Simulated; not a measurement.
# Alloy of Li2O and Li2S (28 of 32 O sites exchanged), 96 atoms, part 2 of 2

PAW. The steps go on from the part before.

### 3 r²SCAN single point

File in.yaml:

```yaml
crystal:
  lattice:
    - [11.127066, 0.000000, 0.000000]
    - [0.000000, 11.127066, 0.000000]
    - [0.000000, 0.000000, 11.127066]
  atoms:
    - { symbol: Li, position: [0.359887, 0.120914, 0.131843] }
    - { symbol: Li, position: [0.359680, 0.099690, 0.639128] }
    - { symbol: Li, position: [0.360295, 0.623592, 0.123747] }
    - { symbol: Li, position: [0.363844, 0.640970, 0.611330] }
    - { symbol: Li, position: [0.879502, 0.121407, 0.123681] }
    - { symbol: Li, position: [0.880822, 0.123408, 0.625903] }
    - { symbol: Li, position: [0.877403, 0.623364, 0.126293] }
    - { symbol: Li, position: [0.879515, 0.626177, 0.626289] }
    - { symbol: Li, position: [0.139041, 0.353465, 0.113410] }
    - { symbol: Li, position: [0.129001, 0.373622, 0.620764] }
    - { symbol: Li, position: [0.140650, 0.847911, 0.100790] }
    - { symbol: Li, position: [0.147893, 0.867189, 0.608225] }
    - { symbol: Li, position: [0.621500, 0.373171, 0.127417] }
    - { symbol: Li, position: [0.621984, 0.375340, 0.627525] }
    - { symbol: Li, position: [0.617205, 0.874504, 0.124463] }
    - { symbol: Li, position: [0.622285, 0.873969, 0.625467] }
    - { symbol: Li, position: [0.126000, 0.115263, 0.376962] }
    - { symbol: Li, position: [0.129923, 0.175914, 0.924671] }
    - { symbol: Li, position: [0.135044, 0.628252, 0.380797] }
    - { symbol: Li, position: [0.139882, 0.661154, 0.902049] }
    - { symbol: Li, position: [0.623618, 0.120373, 0.375228] }
    - { symbol: Li, position: [0.620986, 0.123221, 0.874590] }
    - { symbol: Li, position: [0.622266, 0.622504, 0.374303] }
    - { symbol: Li, position: [0.619222, 0.626448, 0.874293] }
    - { symbol: Li, position: [0.139831, 0.121000, 0.132272] }
    - { symbol: Li, position: [0.140448, 0.099553, 0.639504] }
    - { symbol: Li, position: [0.139873, 0.623724, 0.123772] }
    - { symbol: Li, position: [0.136374, 0.641003, 0.611142] }
    - { symbol: Li, position: [0.620506, 0.121546, 0.123699] }
    - { symbol: Li, position: [0.619561, 0.123640, 0.625936] }
    - { symbol: Li, position: [0.622871, 0.623606, 0.126498] }
    - { symbol: Li, position: [0.620678, 0.626335, 0.626421] }
    - { symbol: Li, position: [0.374721, 0.369987, 0.373625] }
    - { symbol: Li, position: [0.389667, 0.412852, 0.851151] }
    - { symbol: Li, position: [0.364730, 0.858253, 0.381558] }
    - { symbol: Li, position: [0.371422, 0.927804, 0.820444] }
    - { symbol: Li, position: [0.876676, 0.372660, 0.375725] }
    - { symbol: Li, position: [0.875029, 0.373967, 0.879119] }
    - { symbol: Li, position: [0.878030, 0.870965, 0.373744] }
    - { symbol: Li, position: [0.879893, 0.875548, 0.874881] }
    - { symbol: Li, position: [0.360863, 0.353844, 0.113141] }
    - { symbol: Li, position: [0.370820, 0.373703, 0.620377] }
    - { symbol: Li, position: [0.359378, 0.848164, 0.101256] }
    - { symbol: Li, position: [0.352268, 0.867409, 0.608348] }
    - { symbol: Li, position: [0.878794, 0.373389, 0.127502] }
    - { symbol: Li, position: [0.878316, 0.375308, 0.627682] }
    - { symbol: Li, position: [0.882868, 0.874516, 0.124603] }
    - { symbol: Li, position: [0.877947, 0.873937, 0.625675] }
    - { symbol: Li, position: [0.374098, 0.115655, 0.377024] }
    - { symbol: Li, position: [0.370583, 0.177483, 0.924699] }
    - { symbol: Li, position: [0.364259, 0.629132, 0.381606] }
    - { symbol: Li, position: [0.360436, 0.662139, 0.902409] }
    - { symbol: Li, position: [0.876469, 0.120280, 0.375458] }
    - { symbol: Li, position: [0.879249, 0.123266, 0.874770] }
    - { symbol: Li, position: [0.877609, 0.622595, 0.374473] }
    - { symbol: Li, position: [0.881191, 0.626418, 0.874301] }
    - { symbol: Li, position: [0.125354, 0.370000, 0.373932] }
    - { symbol: Li, position: [0.113238, 0.410785, 0.853415] }
    - { symbol: Li, position: [0.135529, 0.858016, 0.381691] }
    - { symbol: Li, position: [0.129015, 0.927351, 0.820597] }
    - { symbol: Li, position: [0.623400, 0.372836, 0.375839] }
    - { symbol: Li, position: [0.626022, 0.374172, 0.879300] }
    - { symbol: Li, position: [0.622071, 0.871036, 0.373941] }
    - { symbol: Li, position: [0.620358, 0.875815, 0.875063] }
    - { symbol: S, position: [0.016146, 0.001293, 0.993558] }
    - { symbol: S, position: [0.004035, 0.993158, 0.501728] }
    - { symbol: S, position: [0.005225, 0.500266, 0.002267] }
    - { symbol: S, position: [0.004169, 0.501019, 0.500957] }
    - { symbol: S, position: [0.483924, 0.001681, 0.993371] }
    - { symbol: S, position: [0.496140, 0.993380, 0.501725] }
    - { symbol: S, position: [0.495267, 0.500539, 0.002295] }
    - { symbol: S, position: [0.495857, 0.501101, 0.501006] }
    - { symbol: S, position: [0.249953, 0.241208, 0.503476] }
    - { symbol: S, position: [0.750165, 0.246845, 0.000724] }
    - { symbol: S, position: [0.750128, 0.248058, 0.503346] }
    - { symbol: S, position: [0.750117, 0.751103, 0.999330] }
    - { symbol: S, position: [0.750053, 0.747812, 0.500907] }
    - { symbol: S, position: [0.250037, 0.983964, 0.250991] }
    - { symbol: S, position: [0.250029, 0.492546, 0.252013] }
    - { symbol: S, position: [0.250014, 0.517487, 0.745377] }
    - { symbol: S, position: [0.749996, 0.996561, 0.247492] }
    - { symbol: S, position: [0.750139, 0.000602, 0.750921] }
    - { symbol: S, position: [0.750056, 0.497284, 0.250472] }
    - { symbol: S, position: [0.750165, 0.500260, 0.751963] }
    - { symbol: S, position: [0.002497, 0.244441, 0.249422] }
    - { symbol: S, position: [0.012218, 0.249137, 0.756708] }
    - { symbol: S, position: [0.005931, 0.745844, 0.249164] }
    - { symbol: S, position: [0.011257, 0.756380, 0.749441] }
    - { symbol: S, position: [0.497492, 0.244556, 0.249274] }
    - { symbol: S, position: [0.488348, 0.249418, 0.756476] }
    - { symbol: S, position: [0.494117, 0.745919, 0.249250] }
    - { symbol: S, position: [0.489012, 0.756500, 0.749511] }
    - { symbol: O, position: [0.249862, 0.232232, 0.033380] }
    - { symbol: O, position: [0.250080, 0.725128, 0.025838] }
    - { symbol: O, position: [0.250227, 0.748528, 0.497544] }
    - { symbol: O, position: [0.250048, 0.975384, 0.708724] }
  symmetry: { detect: false }
kpoints:
  mp_grid: { grid: [1, 1, 1], shift: [0.25, 0.25, 0.25] }
hamiltonian:
  xc: r2scan
scf:
  occupations: { method: fermi_dirac, width: 0.01 }
output:
  forces: true
  eigenvalues: true
  populations: true
  eigenstates: { kpoints: [[0.25, 0.25, 0.25]], e_range: [-6.0, 6.0], localisation: true }
```

Started as:

```
> dft run in.yaml --threads 2 --pin off --max-ram 30400MiB --runs-dir r --events-out ev --progress --plain --backend cuda --devices 0, --max-vram 18GiB
```

Output:

```text
Pseudopotentials: kind: paw
Functional definition: r2SCAN
  parameter k0 = 0.174
  parameter k1 = 0.065
  parameter a1 = 4.9479
  exchange = r2scan_x(k0 = k0, k1 = k1, a1 = a1)
  correlation = r2scan_c
Crystal: 96 atoms, lattice volume = 1377.660 Å³
Basis set: ecut = 500 eV, 35033 PW (Γ), exchange–correlation on 360×360×360 points (64 copies of the dense FFT grid, shifted against one another)
Bands: 288, of which v1, the nominal top of the filled ones, is band 192 counted from 1 (191 counted from 0)
Symmetry: 1 space group operations
k-points: 1
Non-local potential: Li, projectors of the file, l = 0: 3, l = 1: 2, l = 2: 1
Non-local potential: S, projectors of the file, l = 0: 2, l = 1: 2, l = 2: 2
Non-local potential: O, projectors of the file, l = 0: 2, l = 1: 2, l = 2: 1
PAW form: soft (Blöchl's): semilocal exchange-correlation on the pseudo side does not see the compensation charge
PAW frozen core: S, regenerated for the run's functional (the file was generated under x = pbe(κ = 0.804, μ = 0.2195149727645171), c = pbe(β = 0.06672455060314922))
PAW frozen core: O, regenerated for the run's functional (the file was generated under x = pbe(κ = 0.804, μ = 0.2195149727645171), c = pbe(β = 0.06672455060314922))
PAW one-centre angular grid: Li, 302 points (default); XC on 327 of its mesh's 2665 points in the sphere
PAW one-centre angular grid: S, 302 points (default); XC on 160 Gauss nodes
PAW one-centre angular grid: O, 302 points (default); XC on 160 Gauss nodes
Initial density: superposition of atomic densities (neutral atoms: chi_scale 0, normalization atom), corrected by the library's trained network
Initial wavefunctions: pseudopotential atomic-orbital guess
Functional: x = r2scan, c = r2scan; τ floored in thin density (d = 2e-4 eV/Å³)
SCF iter   1: F=—  HF=-40899.951434 eV  |F-HF|=—  |Δ(HF+E_count)|=         —  Δρ=4.19e-3  dr2=1.97e-1  dr2_τ=4.17e-1  ethr=1.77e-3  ⟨swp⟩=5.0  Hψ=1122  notcnv=0  defer=84
preconditioner: auto → Resta (q_TF=auto, 2.205 Å⁻¹)  ε∞=3.0  [insulator: Δε(μ)=4.251 eV  Ē_g=11.170 eV  σ=0.010 eV  W_gap=1.00  n_scr=250 (ndim 8)  ℏωp=15.8 eV  f_vac=0.001  D(μ)=0.00/eV (n_scr^D=0)  ε∞_Penn≈3.0]
SCF iter   2: F=—  HF=-40902.107041 eV  |F-HF|=—  |Δ(HF+E_count)|=    2.16e0  Δρ=2.59e-3  dr2=6.29e-2  dr2_τ=4.72e-3  ethr=5.14e-5  ⟨swp⟩=3.0  Hψ=532  notcnv=0  defer=92
SCF iter   3: F=—  HF=-40902.118478 eV  |F-HF|=—  |Δ(HF+E_count)|=   1.14e-2  Δρ=1.03e-3  dr2=1.48e-2  dr2_τ=1.02e-3  ethr=1.64e-5  ⟨swp⟩=3.0  Hψ=329  notcnv=0  defer=92
SCF iter   4: F=—  HF=-40902.119920 eV  |F-HF|=—  |Δ(HF+E_count)|=   1.44e-3  Δρ=3.81e-4  dr2=1.88e-3  dr2_τ=2.17e-4  ethr=3.84e-6  ⟨swp⟩=2.0  Hψ=328  notcnv=0  defer=92
SCF iter   5: F=—  HF=-40902.117802 eV  |F-HF|=—  |Δ(HF+E_count)|=   2.12e-3  Δρ=7.06e-5  dr2=5.71e-5  dr2_τ=4.54e-6  ethr=4.90e-7  ⟨swp⟩=2.0  Hψ=324  notcnv=0  defer=92
SCF iter   6: F=—  HF=-40902.120803 eV  |F-HF|=—  |Δ(HF+E_count)|=   3.00e-3  Δρ=5.03e-5  dr2=3.00e-5  dr2_τ=3.58e-6  ethr=1.49e-8  ⟨swp⟩=2.0  Hψ=414  notcnv=0  defer=92
SCF iter   7: F=—  HF=-40902.120798 eV  |F-HF|=—  |Δ(HF+E_count)|=   5.09e-6  Δρ=9.16e-6  dr2=1.42e-6  dr2_τ=9.95e-8  ethr=7.82e-9  ⟨swp⟩=2.0  Hψ=322  notcnv=0  defer=92
SCF iter   8: F=-40902.120798 eV  HF=-40902.120798 eV  |F-HF|=3.33e-9  |Δ(HF+E_count)|=   4.61e-7  Δρ=2.12e-6  dr2=8.21e-8  dr2_τ=4.15e-9  ethr=2.60e-11  ⟨swp⟩=15.0  Hψ=2109  notcnv=0
SCF 1 converged in 8 iterations: F = -40902.120798 eV  dr2 = 8.21e-8
NSCF: frozen V_eff on 1 k-points
SCF converged after 8 iterations
Free energy (F): -40902.120798 eV
Harris-Foulkes:  -40902.120798 eV  (|F-HF|=3.33e-9)
Internal energy: -40902.120798 eV  (E = F + TS)
E sigma→0 (E₀):  -40902.120798 eV
Fermi energy:    4.312936 eV
--- Per-component energies (eV) ---
  E_band       = -5968.278900
  E_kinetic    = 5182.432796
  E_local      = -13163.553987  (includes V_loc(G=0)·N_el)
  E_nonlocal   = -1148.071591
  E_hartree    = 4185.568547
  E_xc         = -3594.087481
  E_vxc        = -4112.697162  (∫ρ·V_xc dr)
  E_paw        = -19105.752278  (= ΣΔE_a)
  E_vpaw       = -1312.467703  (= ΣTr[D̂ρ^β])
  E_aug_tail   = -0.002366  (compensation charges beyond the density's cutoff)
  E_vtau       = 214.939496  (kinetic-family band-sum trace: ∫τ·v_τ [+ j·A + Jᵃ·Aᵃ] dr)
  E_ewald      = -13255.453205
  E_core_change = -3.201233  (= ΣΔE_core)
  E_smearing   = -0.000000  (= −TS)
  E_closure    = -0.000000  (closes the sum)
  Σ components = -40902.120798   (vs F -40902.120798, Δ=0.00e0)
--- Forces (eV/Å), atoms counted from 1 ---
  atom   1  Li    -0.01068700     0.00971469    -0.01676471
  atom   2  Li    -0.01607806    -0.00484883    -0.00084808
  atom   3  Li    -0.01145078     0.01300954    -0.01239702
  atom   4  Li    -0.01085287     0.00951762    -0.00408669
  atom   5  Li     0.00233053    -0.00182529     0.00406181
  atom   6  Li     0.00020163     0.00001625    -0.00171283
  atom   7  Li     0.00338591     0.00018747     0.00194855
  atom   8  Li     0.00145875     0.00060610    -0.00029303
  atom   9  Li     0.01637983    -0.00329060     0.00422883
  atom  10  Li     0.00259402     0.00007250     0.00249428
  atom  11  Li     0.02048651    -0.00604765     0.00429533
  atom  12  Li     0.02396036     0.00102685     0.00733288
  atom  13  Li     0.00031524     0.00310585     0.00235137
  atom  14  Li     0.00084885    -0.00077312    -0.00501761
  atom  15  Li    -0.00015991    -0.00184143     0.00153049
  atom  16  Li     0.00075216    -0.00049971    -0.00008085
  atom  17  Li     0.00245156     0.00057112    -0.00042228
  atom  18  Li     0.01626243    -0.01038044     0.01165626
  atom  19  Li     0.00955236     0.00945378     0.00617567
  atom  20  Li     0.01983923    -0.00501081     0.00741764
  atom  21  Li    -0.00031082     0.00045012     0.00054915
  atom  22  Li     0.00006338    -0.00093625    -0.00003484
  atom  23  Li     0.00059550     0.00006628    -0.00048944
  atom  24  Li     0.00150977     0.00260843     0.00262881
  atom  25  Li     0.01361246     0.00953191    -0.01831126
  atom  26  Li     0.01644668    -0.00571656    -0.00332659
  atom  27  Li     0.01243298     0.01254402    -0.01318668
  atom  28  Li     0.01145776     0.00869097    -0.00351954
  atom  29  Li    -0.00167091    -0.00213890     0.00388366
  atom  30  Li    -0.00157120    -0.00162150    -0.00175876
  atom  31  Li    -0.00417170    -0.00044958     0.00130469
  atom  32  Li    -0.00123746    -0.00020590    -0.00164693
  atom  33  Li    -0.00013957     0.00064805    -0.00023951
  atom  34  Li    -0.00284268    -0.00811562     0.00347190
  atom  35  Li    -0.00765530    -0.00591883     0.00609510
  atom  36  Li    -0.01462024    -0.01134575    -0.00767800
  atom  37  Li     0.00210193     0.00151912    -0.00068465
  atom  38  Li     0.00225125     0.00393081    -0.00089069
  atom  39  Li     0.00319764     0.00006800     0.00030815
  atom  40  Li     0.00291417    -0.00095453     0.00036737
  atom  41  Li    -0.01542877    -0.00493626     0.00592789
  atom  42  Li    -0.00099434    -0.00090581     0.00397868
  atom  43  Li    -0.01928097    -0.00686534     0.00282577
  atom  44  Li    -0.02333153    -0.00025042     0.00617668
  atom  45  Li    -0.00166336     0.00113909     0.00252454
  atom  46  Li    -0.00132764    -0.00121393    -0.00377572
  atom  47  Li    -0.00070945    -0.00257623     0.00012336
  atom  48  Li    -0.00115219    -0.00096297    -0.00206485
  atom  49  Li    -0.00223323    -0.00191189    -0.00185736
  atom  50  Li    -0.01785155    -0.01274844     0.01288778
  atom  51  Li    -0.00773562     0.00714999     0.00485683
  atom  52  Li    -0.02019791    -0.00653777     0.00790362
  atom  53  Li    -0.00018423     0.00043710    -0.00009142
  atom  54  Li     0.00026214    -0.00200317     0.00010732
  atom  55  Li    -0.00057609    -0.00030934    -0.00163789
  atom  56  Li    -0.00054287     0.00144824     0.00264303
  atom  57  Li     0.00055819    -0.00126126    -0.00132195
  atom  58  Li    -0.00173186    -0.00410174     0.00141875
  atom  59  Li     0.00879506    -0.00684330     0.00490657
  atom  60  Li     0.01480266    -0.01126900    -0.00877484
  atom  61  Li    -0.00327941     0.00072351    -0.00076339
  atom  62  Li    -0.00372547     0.00274406     0.00001268
  atom  63  Li    -0.00347641     0.00035190    -0.00177232
  atom  64  Li    -0.00332279    -0.00246447    -0.00111975
  atom  65  S      0.01561368     0.00033069    -0.00838363
  atom  66  S      0.00509642    -0.00116768     0.00239562
  atom  67  S      0.01238899    -0.00785793    -0.01630653
  atom  68  S      0.00124988     0.00213727     0.00127523
  atom  69  S     -0.01658822     0.00033567    -0.00709948
  atom  70  S     -0.00511106    -0.00188520     0.00382125
  atom  71  S     -0.01243630    -0.00799210    -0.01635428
  atom  72  S     -0.00054138     0.00244647     0.00104751
  atom  73  S     -0.00041114     0.00543266     0.00065761
  atom  74  S      0.00025750     0.00163722    -0.00659024
  atom  75  S      0.00011303     0.00082227     0.00091884
  atom  76  S      0.00022918     0.00196412    -0.00356460
  atom  77  S      0.00034395     0.00071626     0.00237090
  atom  78  S     -0.00028548     0.01623335     0.00382971
  atom  79  S     -0.00098480     0.00807219    -0.00307604
  atom  80  S      0.00151960    -0.02893278     0.02060507
  atom  81  S      0.00125727     0.00113017    -0.00047932
  atom  82  S     -0.00016369     0.00170210     0.00364795
  atom  83  S      0.00092033    -0.00094147    -0.00050476
  atom  84  S      0.00125787    -0.00357759     0.00156230
  atom  85  S      0.00270735    -0.00140080    -0.00398361
  atom  86  S      0.01204138     0.00281790     0.00965374
  atom  87  S      0.00018204    -0.00219679     0.00403059
  atom  88  S      0.00478864     0.00932771     0.00248762
  atom  89  S     -0.00199222    -0.00210718    -0.00400381
  atom  90  S     -0.01331110     0.00203118     0.00885357
  atom  91  S      0.00017705    -0.00151360     0.00265372
  atom  92  S     -0.00489292     0.00960869     0.00287402
  atom  93  O      0.00063724     0.01135086    -0.02051527
  atom  94  O     -0.00108103     0.00815597    -0.01173116
  atom  95  O     -0.00129133     0.00374643     0.00386312
  atom  96  O     -0.00130864     0.00729502     0.01420744
  max |Σ_I F_I| component: 2.82e-5 eV/Å
--- Band table (eV) ---
  k-point 0: bands = [... 180 lower levels ..., "1.7294", "1.7704", "1.8237", "1.8298", "1.8639", "1.8777", "1.9249", "1.9640", "2.0045", "2.0456", "2.1721", "2.1979", "6.4272", "6.5376", "6.7497", "6.9418", "7.1599", "7.3775", "7.4850", "7.5269", "7.6314", "7.7047", "7.8155", "7.9166", ... 84 higher levels ...]
--- Löwdin populations: 96 sites ---
  site symbol       q [e]
     0     Li      2.3305
     1     Li      2.3216
     2     Li      2.3274
     3     Li      2.3293
     4     Li      2.3464
     5     Li      2.3441
     6     Li      2.3450
     7     Li      2.3455
     8     Li      2.3217
     9     Li      2.3476
    10     Li      2.3187
    11     Li      2.3099
    12     Li      2.3452
    13     Li      2.3456
    14     Li      2.3444
    15     Li      2.3487
    16     Li      2.3465
    17     Li      2.3073
    18     Li      2.3287
    19     Li      2.3157
    20     Li      2.3444
    21     Li      2.3492
    22     Li      2.3457
    23     Li      2.3467
    24     Li      2.3304
    25     Li      2.3213
    26     Li      2.3275
    27     Li      2.3291
    28     Li      2.3460
    29     Li      2.3443
    30     Li      2.3450
    31     Li      2.3459
    32     Li      2.3466
    33     Li      2.3420
    34     Li      2.3298
    35     Li      2.3059
    36     Li      2.3440
    37     Li      2.3487
    38     Li      2.3456
    39     Li      2.3479
    40     Li      2.3216
    41     Li      2.3479
    42     Li      2.3190
    43     Li      2.3100
    44     Li      2.3448
    45     Li      2.3449
    46     Li      2.3440
    47     Li      2.3482
    48     Li      2.3466
    49     Li      2.3068
    50     Li      2.3283
    51     Li      2.3150
    52     Li      2.3447
    53     Li      2.3500
    54     Li      2.3460
    55     Li      2.3470
    56     Li      2.3466
    57     Li      2.3414
    58     Li      2.3295
    59     Li      2.3053
    60     Li      2.3440
    61     Li      2.3488
    62     Li      2.3457
    63     Li      2.3480
    64      S      7.1535
    65      S      7.1739
    66      S      7.1678
    67      S      7.1747
    68      S      7.1540
    69      S      7.1738
    70      S      7.1674
    71      S      7.1739
    72      S      7.1757
    73      S      7.1751
    74      S      7.1723
    75      S      7.1716
    76      S      7.1762
    77      S      7.1747
    78      S      7.1769
    79      S      7.1716
    80      S      7.1749
    81      S      7.1758
    82      S      7.1785
    83      S      7.1734
    84      S      7.1756
    85      S      7.1556
    86      S      7.1728
    87      S      7.1631
    88      S      7.1760
    89      S      7.1556
    90      S      7.1728
    91      S      7.1624
    92      O      7.3187
    93      O      7.3255
    94      O      7.2779
    95      O      7.3335
  spilling = 0.011574 (of n_electrons = 384.000000)
```

It took 25 s on 1 × NVIDIA H100 80GB HBM3 with 2 threads of AMD EPYC 7R13, shared host; peak host memory 3.5 GiB.

At the single k point (¼, ¼, ¼) the filled levels end at 2.198 eV and the empty ones begin at 6.427 eV, a spacing of 4.23 eV.

Frontier states and how far they spread:

| level (eV) | spin | filling | atoms sharing it | main element | its share | largest atom |
| --- | --- | --- | --- | --- | --- | --- |
| -0.27 | both | 2.00 | 38.3 | S | 0.74 | – |
| -0.23 | both | 2.00 | 34.7 | S | 0.75 | – |
| -0.19 | both | 2.00 | 40.6 | S | 0.76 | – |
| -0.15 | both | 2.00 | 24.3 | S | 0.74 | S78 (0.13) |
| -0.03 | both | 2.00 | 38.5 | S | 0.76 | – |
| 0.00 | both | 2.00 | 34.2 | S | 0.76 | – |
| 4.23 | both | 0.00 | 59.0 | Li | 0.74 | – |
| 4.34 | both | 0.00 | 49.9 | Li | 0.74 | – |

Forces by r²SCAN reach 0.04 eV/Å at most on these atoms (on S80).

### 4 Outcome

What follows sums up all 2 parts. Changes of volume or cell count from the first structure of part 1.

```
             level        time  top filled to lowest empty (eV)
PBEsol, relaxation  73 s (GPU)                             3.60
            r²SCAN  25 s (GPU)                             4.23
```

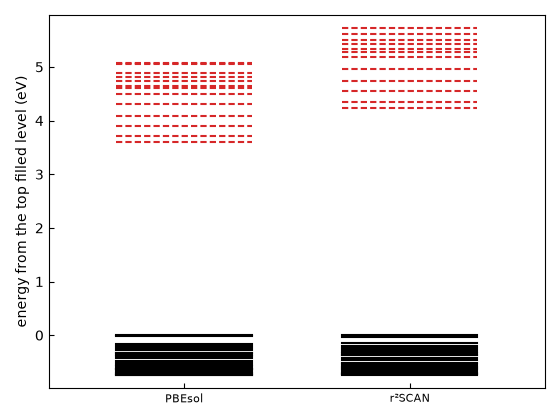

Levels near the gap by PBEsol, r²SCAN: filled black, empty red and dashed.

```
     quantity                                                                         value
   relaxation                                             17 recorded steps, 3.21 eV gained
largest shift                                                                 0.91 Å (Li60)
 relaxed cell  a = 11.127 Å, b = 11.127 Å, c = 11.127 Å, α = 90.00°, β = 90.00°, γ = 90.00°
   mean bonds                                                      Li–O 2.047, Li–S 2.439 Å
```

Relaxation gains 3.21 eV, with shifts up to 0.91 Å (Li60), while the volume changes by +2.0 %. The mean lengths of the listed bonds run from Li–O 2.05 Å to Li–S 2.44 Å. With one k point the spacing samples only the states that fold onto it, so it can exceed the gap over the zone.
